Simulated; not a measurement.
# Atomic motion in the optical modes of InSe

A single layer of InSe with a hexagonal cell, 5.3 Å from its lowest to its highest nuclei, with a = 3.996 Å in the plane. Drawn is one of the zone-centre modes. The arrows give direction and relative size of each atom's displacement. Modes computed with PBEsol by linear response (a plane-wave cutoff of 420 eV and 9 × 9 × 1 k-points).

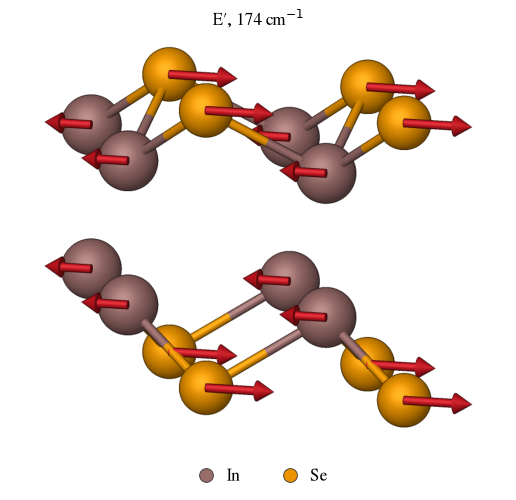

The E′ mode at 174 cm⁻¹ is twofold, so the motion can also point elsewhere; in it Se has 59 % of the kinetic energy. It absorbs infrared light.

Run time: 40 min on 4 threads of Arm Neoverse V1, shared host (DFPT phonons and Raman tensors, PBEsol, InSe, 4 atoms, k-mesh 9×9×1, cutoff 420 eV).
